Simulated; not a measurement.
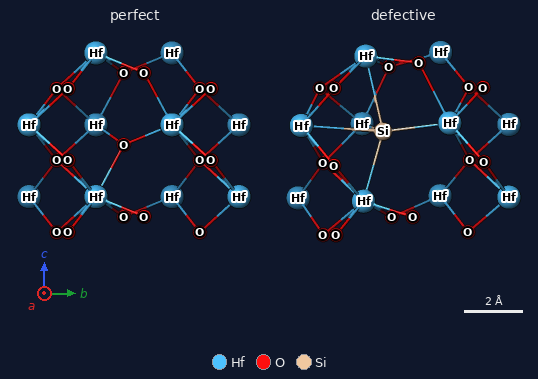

Left: perfect HfO$_{2}$. Right: the same region with one point defect, after relaxing the atoms in a supercell of 96 sites. The picture is a ball-and-stick view of the atoms within 4.6 Å of one point, in a slice 4.2 Å thick across the line of sight, seen along the a axis.

Method: DFT, PBEsol, PAW, plane waves. (plane-wave cutoff 420 eV; k-point mesh 1 × 1 × 1; mesh shifted by (0.25, 0.25, 0.25); no spin polarisation) Fermi-Dirac smearing of 0.01 eV. A uniform background neutralises the charged cell. The axes drawn are those of the host's conventional cell.

### What kind of defect was made?

An oxygen atom is replaced by silicon.

The charge state of the cell is −2.

### What does the relaxation do around it?

In the host the O atom has 3 Hf at 2.03 to 2.13 Å; the Si atom ends with 4 Hf at 2.39 to 2.71 Å, 5 O at 2.56 to 2.83 Å. Of the host's atoms, an oxygen atom moves furthest from its site, by 0.42 Å. The Si atom itself moves 0.78 Å from where it was put.

Limits of the set-up: the cell is charged, on a uniform background, and energies carry no finite-size correction.

The PBEsol relaxation behind this (96 atoms in its input) took 11 s of wall time on one NVIDIA GB200 GPU, with 8 threads of Arm Neoverse V2. The command was `dft run in.yaml --threads 8 --pin off --max-ram 118750MiB --runs-dir r --events-out ev --progress --plain --backend cuda --devices 0, --max-vram 170GiB`. The machine was shared, and the program was a development build.
